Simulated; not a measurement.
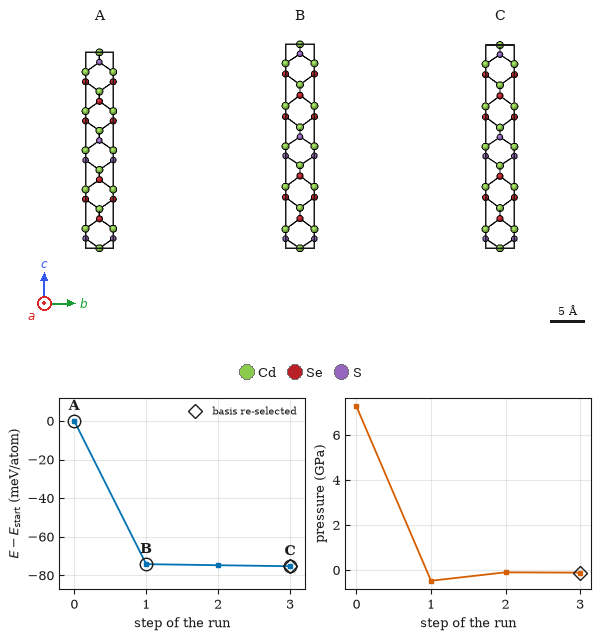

Frames of a relaxation of a crystal of Cd$_{5}$Se$_{3}$S$_{2}$ (a generated structure, set up in I-4m2) (coarse preliminary run), marked on the history of the run. Style: ball-and-stick. Shown: the conventional cell (2 times the calculation's cell), along the a axis. Lengths and directions refer to the drawn axes.

Level of theory: DFT PBE, scalar-relativistic, plane waves, PAW.

The input:
```yaml
crystal:
  lattice:
    - [-2.07303616, 2.07303616, 14.65857924]
    - [2.07303616, -2.07303616, 14.65857924]
    - [2.07303616, 2.07303616, -14.65857924]
  atoms:
    - { symbol: Cd, position: [0.7, 0.7, 0.0] }
    - { symbol: Cd, position: [0.3, 0.3, 0.0] }
    - { symbol: Cd, position: [0.9, 0.9, 0.0] }
    - { symbol: Cd, position: [0.5, 0.5, 0.0] }
    - { symbol: Cd, position: [0.1, 0.1, 0.0] }
    - { symbol: Se, position: [0.25, 0.75, 0.5] }
    - { symbol: Se, position: [0.85, 0.35, 0.5] }
    - { symbol: Se, position: [0.65, 0.15, 0.5] }
    - { symbol: S, position: [0.45, 0.95, 0.5] }
    - { symbol: S, position: [0.05, 0.55, 0.5] }
basis:
  ecutwfc: 420
kpoints:
  mp_grid: { grid: [6, 6, 6] }
hamiltonian:
  xc: pbe
scf:
  occupations: { method: gaussian, width: 0.1 }
  lower_state_search: "off"
output:
  forces: true
  stress: true
  eigenvalues: true
relax:
  adjacent_minimum: "off"
  f_tol: 0.04
  max_steps: 70
  cell: { stress_tol: 0.4 }
```

Command:
```bash
dft run input.yaml --threads 4 --pin off --max-ram 8192MiB --backend cpu --events-out ev --progress --plain --runs-dir out
```

> What happens along the run?

The energy falls by 75.2 meV per atom in 2 accepted moves (3 points after the start). The largest force component goes from 0.76 to 0.0097 eV/Å. The pressure goes from 7.27 to −0.11 GPa. At 1 point the geometry stayed and the basis and grid were re-selected for the new cell (energy shift of 0.5 meV per atom at most each time). The largest moves relative to the cell, 0.19 Å, are those of Cd3 and Cd5. Cd5 goes along −c. Largest moves by element: Cd 0.19 Å, Se 0.13 Å, S 0.10 Å. The volume changes by +12.2 %, with a = b 4.146 → 4.311 Å (+4.0 %), c 29.317 → 30.412 Å (+3.7 %). Among the contacts that change: Cd1–Se6 2.539 → 2.676 Å, Cd3–Se7 2.539 → 2.674 Å, Cd3–S9 2.539 → 2.586 Å, Cd4–S10 2.539 → 2.583 Å. Among the angles between lasting bonds that change: S9–Cd4–S9 109.5° → 113.1°, Cd4–S10–Cd4 109.5° → 113.1°, Se6–Cd2–Se6 109.5° → 107.3°. The space group stays I-4m2 (No. 119). From step 0 to 1: Cd atoms move most (0.20 Å), volume +13.1 %, energy −74.2 meV per atom. From step 1 to 3: volume −0.8 %, energy −1.1 meV per atom.

```
step  E − E(0), meV/atom  largest force component, eV/Å  pressure, GPa  volume, Å³/atom                      note
   0                0.00                         0.7581           7.27           25.198                          
   1              -74.16                         0.0595          -0.47           28.487                          
   2              -74.72                         0.0097          -0.10           28.260                          
   3              -75.24                         0.0097          -0.11           28.260  same geometry, new basis
```

Time and hardware: the PBE cell relaxation behind this (10 atoms in its input) needed 99 s (wall time) on 4 threads of Intel Xeon at 2.7 GHz, with a peak memory of 1.2 GiB. The host was shared, so the time is rough. The program was a development build.
